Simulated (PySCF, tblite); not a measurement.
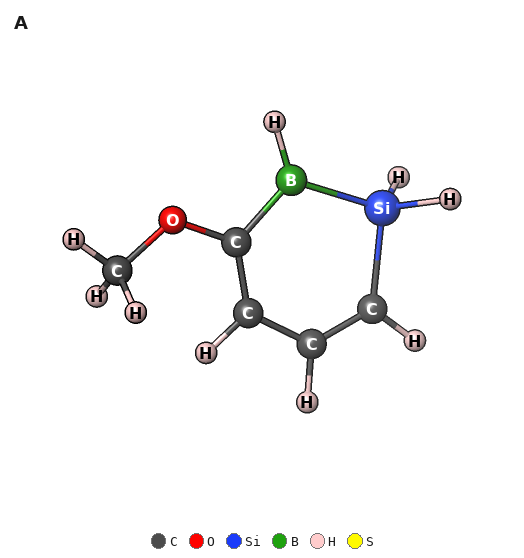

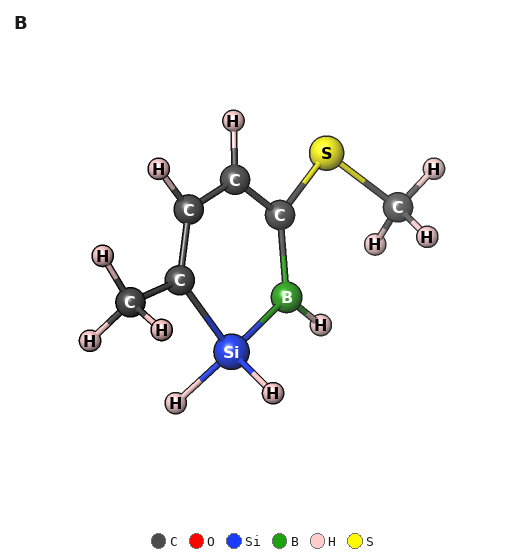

Two related species, optimised with GFN2-xTB; properties computed with PySCF 2.14.0. Both: charge 0, singlet.

### What are A and B?

A is C5H9BOSi (COC1=CC=C[SiH2]B1), B is C6H11BSSi (CSC1=CC=C(C)[SiH2]B1).

Compare them. With PBE0/pcSseg-1: dipole moment (D), HOMO–LUMO gap (eV), HOMO energy (Kohn–Sham orbital) (eV), shielding of Si (ppm), Hirshfeld charge of Si (e), IAO charge of Si (e). With GFN2-xTB: mean Si–B length (Å), mean Si–C length (Å), mean Si–H length (Å).

```
                            quantity      A      B
                   dipole moment (D)   2.22   1.04
                  HOMO–LUMO gap (eV)   3.59   2.87
HOMO energy (Kohn–Sham orbital) (eV)  −6.36  −5.80
               shielding of Si (ppm)  442.7  440.3
          Hirshfeld charge of Si (e)   0.25   0.25
                IAO charge of Si (e)   0.59   0.58
                mean Si–B length (Å)  1.946  1.950
                mean Si–C length (Å)  1.883  1.894
                mean Si–H length (Å)  1.478  1.478
```

Each is one conformer, and GFN2-xTB frequency runs at these geometries show minima.

The geometry is semi-empirical. Around B, Si such bond lengths and angles can be off by a tenth of an ångström or more and by several degrees, and values that hang on the shape move with them.

Wall times with 17 to 20 atoms in the input: PBE0/pcSseg-1 NMR shielding in PySCF (2 runs), 27 to 44 s each. They ran on one thread of Arm Neoverse V2. Each time covers all that its run computed. The hosts were shared with other jobs, which can slow a run.
